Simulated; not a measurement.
Am⁶⁸⁺ (Z = 95, 27 electrons) in the configuration [Ar] 3d8 5f1 (high spin). Level of theory: scalar-relativistic Kohn-Sham, PBE, spin-polarised, spherical densities, point nucleus. Computed with the in-house radial solver.

Wanted: the radial spin density.

The curve integrates to 3 unpaired electrons, held by 3d (+2) and 5f (+1). Its largest value, 17.9 electrons/bohr, lies near r = 0.11 bohr. Regions of the opposite sign are negligible.

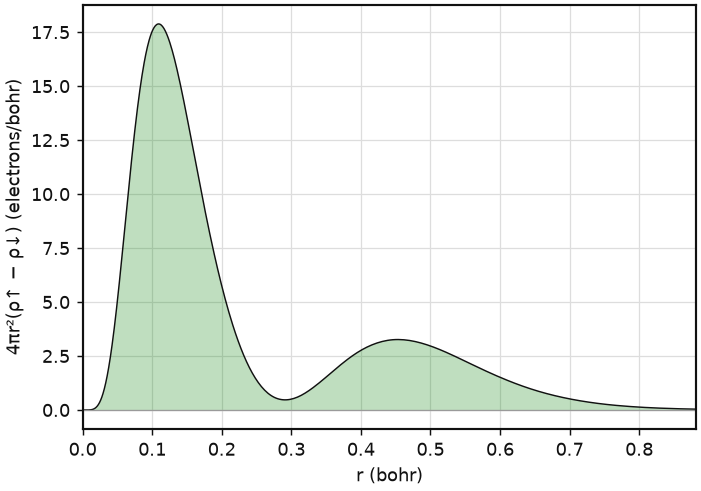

Run time: the run behind this needed 0.22 s of wall time on one thread (processor not recorded).
